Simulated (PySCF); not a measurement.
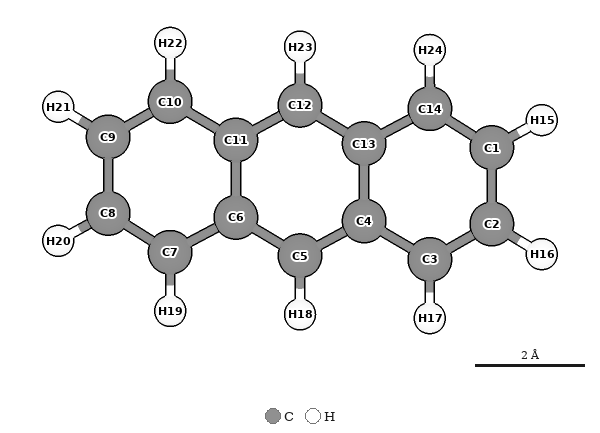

Figure 1. The structure as given in the input (ball-and-stick view, seen at a tilt; atoms are numbered from 1 in the order of the input). Bond lengths as drawn: C–C 1.37 to 1.44 Å and C–H 1.09 Å.

# Two runs on C14H10

System: C14H10.
Method of the first run: TDDFT CAM-B3LYP/def2-SVPD, vertical, gas phase, core orbitals frozen in the response (PySCF 2.14.0).

The geometry comes from this level: PBE0-D3(BJ)/def2-SVP. Text and figures count atoms from 1; the logs count them from 0 in places.

## Input, the first run
```
{"job": {"kind": "uv", "xc": "CAM-B3LYP", "basis": "def2-SVPD", "nstates": 12, "ntriplets": 4}, "charge": 0, "multiplicity": 1}
C      3.697903     0.290708    -0.322146
C      3.583190    -0.924846     0.409891
C      2.351941    -1.414664     0.752360
C      1.159243    -0.721173     0.385116
C     -0.112733    -1.196640     0.720554
C     -1.275088    -0.509369     0.355871
C     -2.578413    -0.985048     0.692691
C     -3.697996    -0.290552     0.322025
C     -3.583736     0.925055    -0.409965
C     -2.352003     1.414037    -0.751936
C     -1.158885     0.721080    -0.385064
C      0.113055     1.196640    -0.720566
C      1.275425     0.509337    -0.355873
C      2.578520     0.985399    -0.692952
H      4.688882     0.666852    -0.586926
H      4.487561    -1.466083     0.697659
H      2.261288    -2.347800     1.314474
H     -0.200755    -2.130516     1.282917
H     -2.664041    -1.918666     1.254782
H     -4.688871    -0.666913     0.586878
H     -4.488007     1.466463    -0.697788
H     -2.261197     2.347158    -1.313996
H      0.201025     2.130529    -1.282935
H      2.664061     1.919005    -1.255082
```

The first line tells a small driver script what to run in PySCF; the rest is the geometry in Å.

Hardware: 8 threads of Arm Neoverse V1, 24 GiB of memory available, shared host.

## Output (the first run)
```
coarse grid: 21408 points
cycle   1  E = -538.6895691624  dE =  3.078e+00  |g| = 3.386e-01  |ddm| = 5.800e+01
cycle   2  E = -538.7209826727  dE = -3.141e-02  |g| = 1.883e-01  |ddm| = 1.001e+01
cycle   3  E = -538.7302543910  dE = -9.272e-03  |g| = 5.081e-02  |ddm| = 2.444e+00
cycle   4  E = -538.7308539018  dE = -5.995e-04  |g| = 2.452e-02  |ddm| = 7.815e-01
cycle   5  E = -538.7310154262  dE = -1.615e-04  |g| = 3.558e-03  |ddm| = 1.904e-01
cycle   6  E = -538.7310203318  dE = -4.906e-06  |g| = 1.703e-03  |ddm| = 2.897e-02
final grid: 210632 points
cycle   7  E = -538.8473667983  dE = -5.574e-05  |g| = 4.251e-03  |ddm| = 7.558e-01
cycle   8  E = -538.8473675268  dE = -7.284e-07  |g| = 4.182e-03  |ddm| = 8.049e-02
cycle   9  E = -538.8473721775  dE = -4.651e-06  |g| = 6.533e-04  |ddm| = 3.823e-02
cycle  10  E = -538.8473722849  dE = -1.074e-07  |g| = 2.401e-04  |ddm| = 5.833e-03
cycle  11  E = -538.8473723033  dE = -1.842e-08  |g| = 9.049e-05  |ddm| = 2.491e-03
cycle  12  E = -538.8473723060  dE = -2.673e-09  |g| = 1.899e-05  |ddm| = 8.267e-04
cycle  13  E = -538.8473723064  dE = -3.979e-10  |g| = 5.378e-06  |ddm| = 2.500e-04
converged SCF energy = -538.8473723064

Static polarisability (au): isotropic 176.044, principal 82.306 164.173 281.652

Singlet excitations
state   eV       nm        f      main configurations
  1   3.5163    352.6   0.07504   H->L 0.97
  2   4.0248    308.1   0.00047   H-1->L 0.50, H->L+1 0.47
  3   5.1562    240.5   0.00000   H-2->L 0.51, H->L+2 0.47
  4   5.3376    232.3   0.00001   H->L+2 0.49, H-2->L 0.46
  5   5.4029    229.5   2.14537   H->L+1 0.50, H-1->L 0.47
  6   5.7547    215.4   0.00037   H->L+6 0.94
  7   5.8292    212.7   0.00000   H-2->L+1 0.38, H-1->L+2 0.36, H-4->L 0.16
  8   5.9012    210.1   0.00000   H->L+3 0.89
  9   6.0946    203.4   0.13556   H-1->L+1 0.90
 10   6.1225    202.5   0.00164   H->L+4 0.95
 11   6.2441    198.6   0.00000   H->L+5 0.88
 12   6.4202    193.1   0.02178   H-3->L 0.90

Triplet excitations (Tamm-Dancoff, eV): 2.1438 3.5205 3.6881 3.8882
```

The second run used a changed input.

## The two runs side by side

```csv
quantity,the first run,the second run
outcome,converged,converged
total energy (hartree),−538.847372,−539.169818
HOMO (eV),−6.77,−5.58
LUMO (eV),−0.94,−2.04
dipole moment (D),0.00,0.00
lowest excitation (eV),3.52,3.19
SCF iterations,13,14
strongest computed line (eV),5.40,5.19
basis functions,360,360
wall time (shared host),3.4 min,2.5 min
```

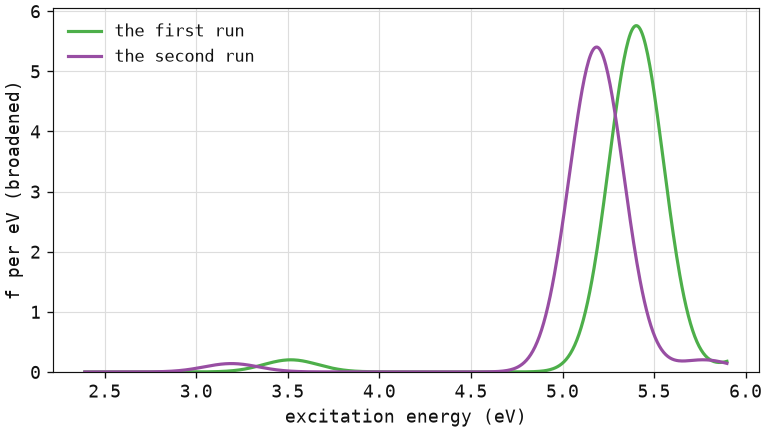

Figure 2. Absorption of the two runs from their computed states, each broadened by a Gaussian of 0.35 eV full width; the range ends where the shorter list of states ends.

Which change of the input explains these differences?

The change (lines with − go, lines with + come):
```diff
-"xc": "CAM-B3LYP"
+"xc": "B3LYP"
```

The total energies belong to different methods, so their difference says nothing on which is more stable or more accurate. The HOMO goes from −6.77 to −5.58 eV. The LUMO goes from −0.94 to −2.04 eV. The lowest excitation goes from 3.52 to 3.19 eV. The strongest computed line goes from 5.40 to 5.19 eV (the strongest in each run, whichever transition that is). The functional changes from CAM-B3LYP to B3LYP. The SCF takes 14 iterations against 13.

## Output (the second run)
```
coarse grid: 21408 points
cycle   1  E = -538.9949697203  dE =  2.394e+00  |g| = 4.519e-01  |ddm| = 6.179e+01
cycle   2  E = -538.9963382137  dE = -1.368e-03  |g| = 4.600e-01  |ddm| = 1.517e+01
cycle   3  E = -539.0572907279  dE = -6.095e-02  |g| = 5.247e-02  |ddm| = 5.496e+00
cycle   4  E = -539.0576421729  dE = -3.514e-04  |g| = 3.634e-02  |ddm| = 8.581e-01
cycle   5  E = -539.0579490419  dE = -3.069e-04  |g| = 8.106e-03  |ddm| = 2.569e-01
cycle   6  E = -539.0579621790  dE = -1.314e-05  |g| = 4.543e-03  |ddm| = 6.863e-02
cycle   7  E = -539.0579681298  dE = -5.951e-06  |g| = 1.548e-04  |ddm| = 2.416e-02
final grid: 210632 points
cycle   8  E = -539.1698082100  dE = -7.006e-05  |g| = 5.625e-03  |ddm| = 1.217e+00
cycle   9  E = -539.1698065675  dE =  1.642e-06  |g| = 6.184e-03  |ddm| = 1.394e-01
cycle  10  E = -539.1698175288  dE = -1.096e-05  |g| = 7.314e-04  |ddm| = 7.336e-02
cycle  11  E = -539.1698176471  dE = -1.183e-07  |g| = 2.328e-04  |ddm| = 6.431e-03
cycle  12  E = -539.1698176583  dE = -1.111e-08  |g| = 9.800e-05  |ddm| = 1.840e-03
cycle  13  E = -539.1698176606  dE = -2.318e-09  |g| = 3.793e-05  |ddm| = 7.977e-04
cycle  14  E = -539.1698176610  dE = -4.156e-10  |g| = 4.181e-06  |ddm| = 2.349e-04
converged SCF energy = -539.1698176610

Static polarisability (au): isotropic 179.825, principal 82.587 166.147 290.740

Singlet excitations
state   eV       nm        f      main configurations
  1   3.1914    388.5   0.05173   H->L 0.97
  2   3.8534    321.8   0.00034   H-1->L 0.51, H->L+1 0.49
  3   4.5064    275.1   0.00000   H-2->L 0.57, H->L+2 0.43
  4   4.8433    256.0   0.00000   H->L+2 0.55, H-2->L 0.41
  5   5.1861    239.1   2.01275   H->L+1 0.50, H-1->L 0.48
  6   5.2049    238.2   0.00002   H->L+3 0.81, H-3->L 0.19
  7   5.4759    226.4   0.00000   H->L+4 0.98
  8   5.5179    224.7   0.00000   H-2->L+1 0.46, H-1->L+2 0.31, H-4->L 0.17
  9   5.6637    218.9   0.00108   H->L+6 0.99
 10   5.7131    217.0   0.00000   H->L+5 0.98
 11   5.7760    214.7   0.07357   H-1->L+1 0.82, H-2->L+2 0.09
 12   5.8978    210.2   0.00000   H-4->L 0.60, H-1->L+2 0.33

Triplet excitations (Tamm-Dancoff, eV): 2.0707 3.4835 3.5232 3.7068
```
